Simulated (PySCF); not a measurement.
C3H6B (SMILES B[C@H]1[CH]C1) (doublet)

Input

```
{"job": {"kind": "epr", "basis": "pcH-1"}, "charge": 0, "multiplicity": 2}
B      1.326056    -0.713917     0.125842
C     -0.013164    -0.307637    -0.516613
C     -1.190853    -0.242707     0.373005
C     -0.722210     1.018224    -0.151164
H      1.634628    -0.239277     1.149965
H      2.016853    -1.502593    -0.391618
H     -0.220289    -0.637433    -1.530952
H     -1.330817    -0.589967     1.374536
H     -1.266373     1.491065    -0.957189
H     -0.224949     1.728897     0.501660
```

Launched as:

```sh
OMP_NUM_THREADS=1 python probes_run.py task.json out
```

Geometry: GFN2-xTB.

These are results of UKS B3LYP, pcH-1 on B C H, non-relativistic, mean-field spin-orbit, GIAO in PySCF, not measurements.

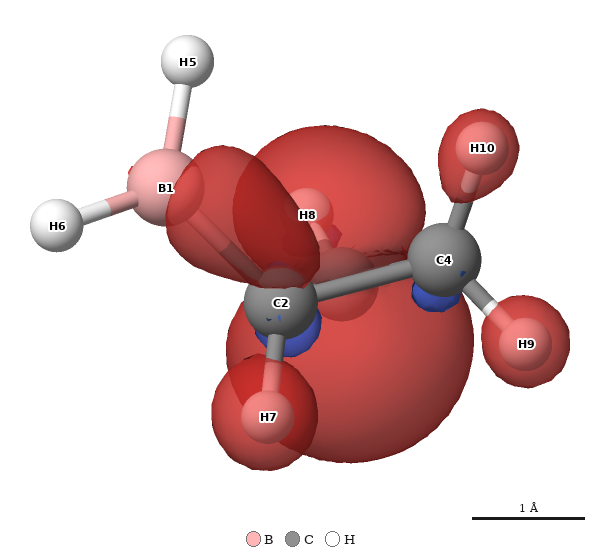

Figure 1. Isosurfaces of the spin density at +0.02 (red) and −0.02 e/Å³ (blue), seen at a tilt.

> Where is the unpaired spin?

The unpaired spin (1 electron) lies mostly on C3 (about 0.7), in electrons by Hirshfeld's partition.

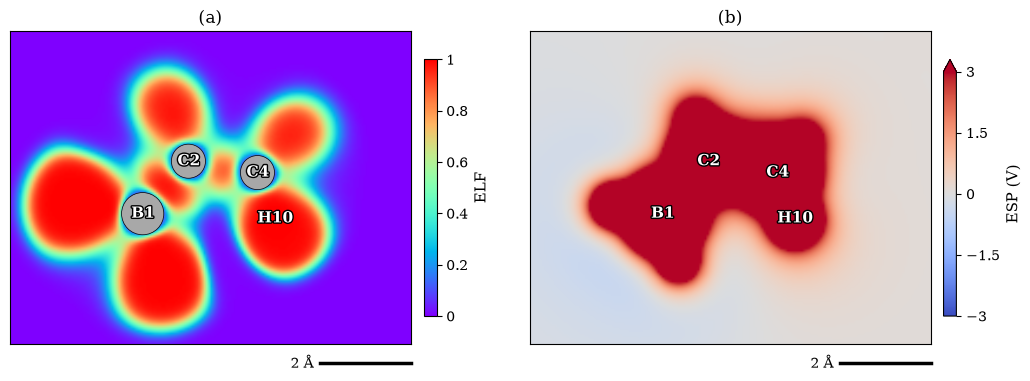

Figure 2. (a) electron localisation function; (b) electrostatic potential on the plane of atoms B1, C2 and C4. Grey discs cover the atomic cores in the ELF map.

> Read the bonding off the picture.

- Atoms in the plane: B, C and H.
- C–B (1.54 Å): the ELF peaks at about 0.95 between the atoms, as expected for a shared electron pair.
- C–H (1.09 Å): the ELF climbs to about 1 towards the hydrogen, as it does in any bond to H (a covalent bond by its length).
- C–C (1.55 Å): the ELF peaks at about 0.85 between the atoms, as expected for a shared electron pair.
- In this plane, outside the dense part of the molecule, the potential is most negative (−0.4 V) near H6, which lies off the plane.

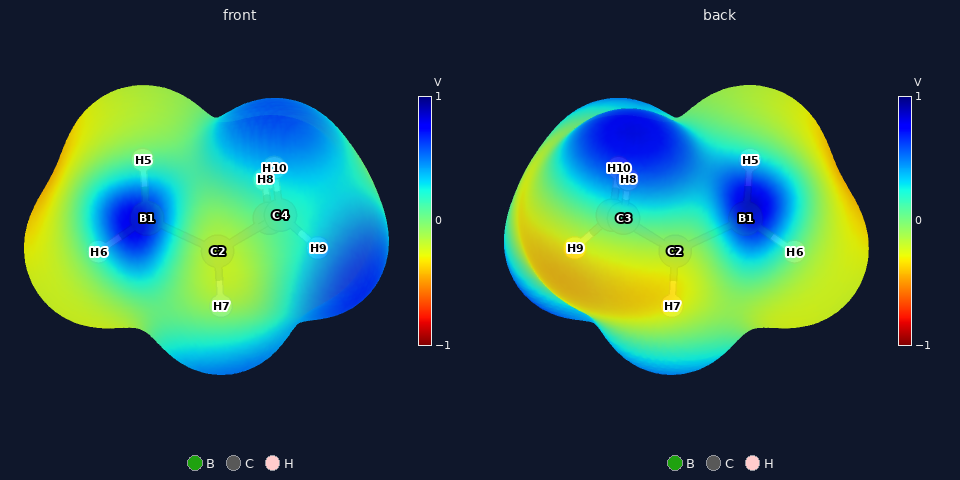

Figure 3. The electrostatic potential painted on the density surface at 0.001 e/bohr³, seen from the front and from behind; the colour scale runs from red (negative) to blue (positive).

> Which sites attract a positive test charge, and which a negative one?

A positive charge is drawn to the negative regions and a negative charge to the positive ones. The most negative region (about −0.4 V) lies over C3 and H6, the most positive (about +0.8 V) over B1 and H8.

The PySCF run behind this (10 atoms in its input) took 14 s of wall time on one thread of Arm Neoverse V2, with a peak memory of 0.58 GiB. The host was shared with other jobs, which can slow a run.
